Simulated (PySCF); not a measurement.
# C2H8GeOSi2: runs on many settings

Aim: see how C2H8GeOSi2 (`[SiH3]C#[C][GeH2][O][SiH3]`) answers to the choice of functional, basis, grid and SCF options.

The runs use PySCF 2.14.0, with density-fitted response routines of our own; the level of theory stands in each step. All values are computed, except where a source is named. Atoms count from 0, in the outputs and in this text.

### Step 1. The molecule as given

14 atoms, charge 0, multiplicity 1; geometry from: GFN2-xTB.

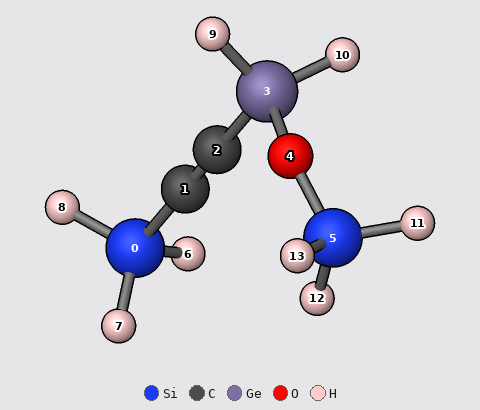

The starting geometry (silicon blue, carbon dark grey, germanium purple, oxygen red, hydrogen pink), atoms numbered.

### Step 2. Shielding tensors: PBE0/pcSseg-1

What the job is given:

```
{"job": {"kind": "nmr", "xc": "PBE0", "basis": "pcSseg-1"}, "charge": 0, "multiplicity": 1}
Si    -3.276974     0.014055     1.116038
C     -1.791523     0.425932     0.086170
C     -0.829733     0.711857    -0.593123
Ge     0.725563     1.153361    -1.596885
O      2.115902     0.866495    -0.593234
Si     2.906407    -0.186063     0.356484
H     -3.875193    -1.210319     0.579169
H     -2.832897    -0.183554     2.497032
H     -4.209432     1.139758     1.021674
H      0.822502     2.621116    -1.897905
H      0.854307     0.280204    -2.818893
H      3.644962    -1.110975    -0.506188
H      1.956691    -0.922193     1.194321
H      3.788742     0.679879     1.133175
```

Level: GIAO PBE0/pcSseg-1 NMR shielding, non-relativistic, gas phase.

Command:

```
> OMP_NUM_THREADS=1 python probes_run.py task.json out
```

The driver reads the jobs from task.json and runs them one after another.

The program printed:

```text
coarse grid: 55560 points
cycle   1  E = -2811.0938268284  dE = -2.073e-01  |g| = 1.213e+00  |ddm| = 3.840e+00
cycle   2  E = -2810.7757943728  dE =  3.180e-01  |g| = 1.747e+00  |ddm| = 2.010e+00
cycle   3  E = -2811.2539578267  dE = -4.782e-01  |g| = 3.043e-01  |ddm| = 1.489e+00
cycle   4  E = -2811.2697570084  dE = -1.580e-02  |g| = 8.134e-02  |ddm| = 2.540e-01
cycle   5  E = -2811.2704891595  dE = -7.322e-04  |g| = 2.928e-02  |ddm| = 7.264e-02
cycle   6  E = -2811.2706725681  dE = -1.834e-04  |g| = 1.168e-02  |ddm| = 2.668e-02
cycle   7  E = -2811.2707056514  dE = -3.308e-05  |g| = 1.437e-03  |ddm| = 8.786e-03
cycle   8  E = -2811.2707061178  dE = -4.665e-07  |g| = 2.092e-04  |ddm| = 1.636e-03
final grid: 113496 points
cycle   9  E = -2811.2707229889  dE = -2.792e-08  |g| = 2.004e-04  |ddm| = 1.883e-03
cycle  10  E = -2811.2707229857  dE =  3.202e-09  |g| = 2.285e-04  |ddm| = 4.015e-04
cycle  11  E = -2811.2707229968  dE = -1.108e-08  |g| = 5.577e-05  |ddm| = 2.169e-04
cycle  12  E = -2811.2707229975  dE = -6.771e-10  |g| = 1.037e-05  |ddm| = 4.017e-05
converged SCF energy = -2811.2707229975

GIAO shielding tensors (ppm)
atom      isotropic    diamagn.    paramagn.     s11        s22        s33       span
  0 Si     448.033     882.090    -434.056    442.169    442.786    459.143     16.974
  1 C       73.834     262.823    -188.990    -21.741    -17.649    260.892    282.633
  2 C       69.889     276.416    -206.527    -31.774    -25.211    266.652    298.426
  3 Ge    1421.888    2754.524   -1332.637   1318.019   1373.779   1573.865    255.846
  4 O      341.632     403.160     -61.528    250.198    359.995    414.702    164.504
  5 Si     388.515     880.320    -491.805    344.675    354.670    466.200    121.525
  6 H       27.462      29.131      -1.670     23.946     25.937     32.502      8.556
  7 H       27.418      29.888      -2.470     23.872     26.138     32.245      8.373
  8 H       27.449      28.199      -0.750     23.921     25.875     32.551      8.630
  9 H       26.479      27.215      -0.736     19.673     21.728     38.034     18.361
 10 H       26.427      28.109      -1.682     19.933     21.699     37.648     17.715
 11 H       26.585      29.343      -2.757     23.086     24.665     32.005      8.919
 12 H       26.461      32.051      -5.590     22.605     25.974     30.804      8.199
 13 H       26.538      29.167      -2.629     22.851     24.611     32.152      9.301
```

Wall time 26 s (1 thread of Arm Neoverse V1, shared host); peak memory 0.79 GiB.

Shifts follow as δ = σ(reference) − σ, with reference shieldings (ppm) from runs at the same level and on the same kind of geometry: ¹H TMS 31.72, ¹³C TMS 186.9, ²⁹Si TMS 349.2, ¹⁷O H2O 336.1, ⁷³Ge GeMe4 1331. The references are single molecules in the gas phase, so shifts against H2O, NH3, PH3, H3PO4 or CFCl3 are not on the usual liquid scales and can be off by tens of ppm. Atoms listed in one row are averaged.

| atoms | environment | σ (ppm) | δ (ppm) |
| --- | --- | --- | --- |
| C2 | alkyne carbon | 69.9 | 117.0 |
| C1 | alkyne carbon | 73.8 | 113.1 |
| H9, H10 | hydrogen on a germanium bonded to C, O | 26.45 | 5.26 |
| H11, H12, H13 | hydrogen on a silicon bonded to O | 26.53 | 5.19 |
| H6, H7, H8 | hydrogen on a silicon bonded to C | 27.44 | 4.27 |
| Si5 | silicon bonded to O, 3 H | 388.5 | -39.4 |
| Si0 | silicon bonded to C, 3 H | 448.0 | -98.9 |
| Ge3 | germanium bonded to C, O, 2 H | 1422 | -91 |
| O4 | oxygen bonded to Ge, Si | 341.6 | -5.6 |

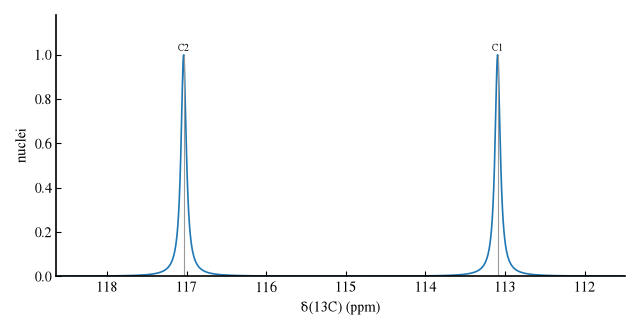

¹³C lines at the computed shifts, without couplings. Lines are broadened to a width of 0.08 ppm (Lorentzian).

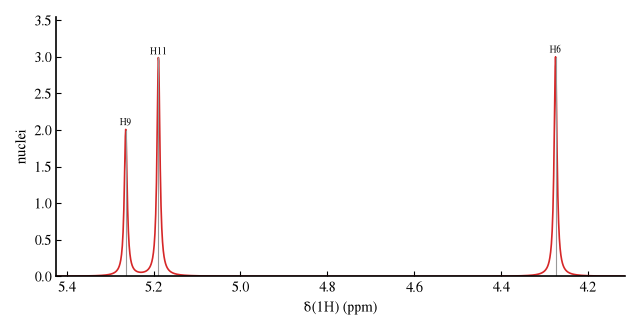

¹H lines at the computed shifts, without couplings. Lines are broadened to a width of 0.01 ppm (Lorentzian).

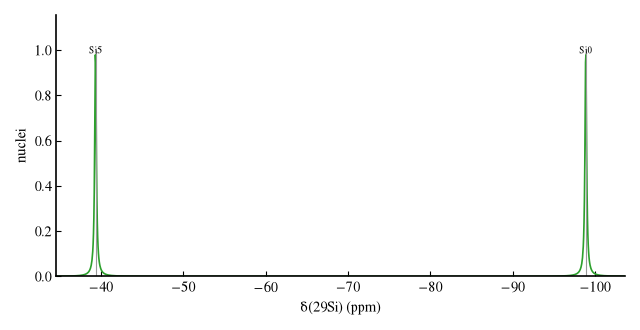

²⁹Si lines at the computed shifts, without couplings. Lines are broadened to a width of 0.24 ppm (Lorentzian).

The run also stored atomic charges by several schemes (e):

| atoms | Mulliken | IAO | Hirshfeld | ESP fit |
| --- | --- | --- | --- | --- |
| Si0 | 0.53 | 0.63 | 0.35 | 0.44 |
| C1 | -0.41 | -0.30 | -0.14 | -0.19 |
| C2 | -0.26 | -0.31 | -0.15 | -0.20 |
| Ge3 | 0.88 | 0.92 | 0.46 | 0.54 |
| O4 | -0.84 | -0.86 | -0.33 | -0.45 |
| Si5 | 0.74 | 0.88 | 0.37 | 0.61 |

Mulliken charges:

Si0 0.53; C1 -0.41; C2 -0.26; Ge3 0.88; O4 -0.84; Si5 0.74; H6 -0.08; H7 -0.08; H8 -0.08; H9 -0.01; H10 -0.02; H11 -0.13; H12 -0.13; H13 -0.13

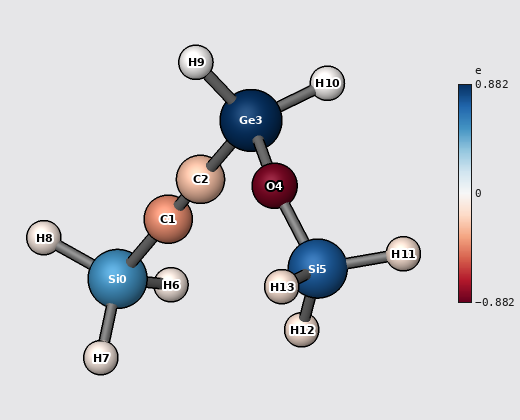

Mulliken charges, as colours on the atoms.

Mayer bond orders: Si0–C1 0.95, C1–C2 2.68, C2–Ge3 0.78, Ge3–O4 0.78, O4–Si5 0.95.

### Step 3. TDDFT and polarisability: PBE0/def2-SVPD

Settings changed since step 2:

```diff
@@ -1,2 +1,2 @@
-{"job": {"kind": "nmr", "xc": "PBE0", "basis": "pcSseg-1"}, "charge": 0, "multiplicity": 1}
+{"job": {"kind": "uv", "xc": "PBE0", "basis": "def2-SVPD", "nstates": 6, "ntriplets": 2}, "charge": 0, "multiplicity": 1}
 Si    -3.276974     0.014055     1.116038
```

Method: TDDFT PBE0/def2-SVPD, vertical, gas phase, core orbitals frozen in the response.

The program printed:

```text
coarse grid: 55560 points
cycle   1  E = -2810.8337916016  dE = -1.729e-01  |g| = 8.842e-01  |ddm| = 5.936e+00
cycle   2  E = -2810.5392498753  dE =  2.945e-01  |g| = 1.504e+00  |ddm| = 3.112e+00
cycle   3  E = -2810.9692287752  dE = -4.300e-01  |g| = 1.801e-01  |ddm| = 1.985e+00
cycle   4  E = -2810.9754346511  dE = -6.206e-03  |g| = 5.454e-02  |ddm| = 3.606e-01
cycle   5  E = -2810.9759676954  dE = -5.330e-04  |g| = 1.145e-02  |ddm| = 9.530e-02
cycle   6  E = -2810.9759886477  dE = -2.095e-05  |g| = 7.926e-03  |ddm| = 3.238e-02
cycle   7  E = -2810.9760047383  dE = -1.609e-05  |g| = 7.563e-04  |ddm| = 1.247e-02
cycle   8  E = -2810.9760049074  dE = -1.692e-07  |g| = 2.563e-04  |ddm| = 1.970e-03
final grid: 113496 points
cycle   9  E = -2810.9759923675  dE = -4.524e-08  |g| = 2.889e-04  |ddm| = 9.690e-03
cycle  10  E = -2810.9759923449  dE =  2.257e-08  |g| = 4.086e-04  |ddm| = 1.194e-03
cycle  11  E = -2810.9759923854  dE = -4.043e-08  |g| = 1.206e-04  |ddm| = 6.826e-04
cycle  12  E = -2810.9759923890  dE = -3.634e-09  |g| = 1.145e-05  |ddm| = 1.850e-04
cycle  13  E = -2810.9759923890  dE = -2.728e-11  |g| = 7.327e-06  |ddm| = 2.981e-05
converged SCF energy = -2810.9759923890

Static polarisability (au): isotropic 108.759, principal 87.422 97.631 141.223

Singlet excitations
state   eV       nm        f      main configurations
  1   5.5771    222.3   0.00003   H->L 0.79, H-2->L 0.08
  2   5.9154    209.6   0.00591   H-1->L 0.54, H->L+1 0.34
  3   6.0278    205.7   0.00013   H-1->L+1 0.86
  4   6.3878    194.1   0.00085   H-2->L 0.84, H->L 0.09
  5   6.6486    186.5   0.02040   H-3->L 0.83
  6   7.0774    175.2   0.06459   H-2->L+1 0.69, H->L+1 0.25

Triplet excitations (Tamm-Dancoff, eV): 4.6455 5.0456
```

Wall time 44 s (1 thread of Arm Neoverse V1, shared host); peak memory 0.87 GiB.

Frontier orbitals and where they lie:

| orbital | eV | atoms |
| --- | --- | --- |
| HOMO−3 | -8.77 | O4 31 %, Si5 20 %, H12 17 % |
| HOMO−2 | -8.52 | O4 34 %, Si5 16 %, H11 14 % |
| HOMO−1 | -8.35 | C2 36 %, C1 35 %, O4 9 % |
| HOMO | -8.20 | C1 29 %, C2 29 %, Ge3 9 % |
| LUMO | -0.91 | C2 22 %, C1 22 %, Ge3 19 % |
| LUMO+1 | -0.47 | C1 28 %, C2 27 %, Si0 16 % |
| LUMO+2 | 0.21 | Ge3 22 %, Si0 18 %, Si5 12 % |

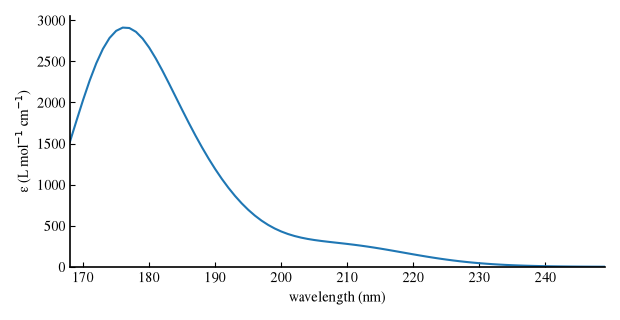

Absorption spectrum: each of the 6 states is a Gaussian band of 0.4 eV half-width at 1/e. Beyond the last state computed it falls off for lack of states.

Ground-state properties from the same run:

| property | computed |
| --- | --- |
| dipole moment (D) | 1.14 |
| polarisability (Å³) | 16.12 |
| HOMO–LUMO gap (eV) | 7.29 |
| −ε(HOMO) (eV) | 8.20 |

(Part 1 of 2 ends here.)
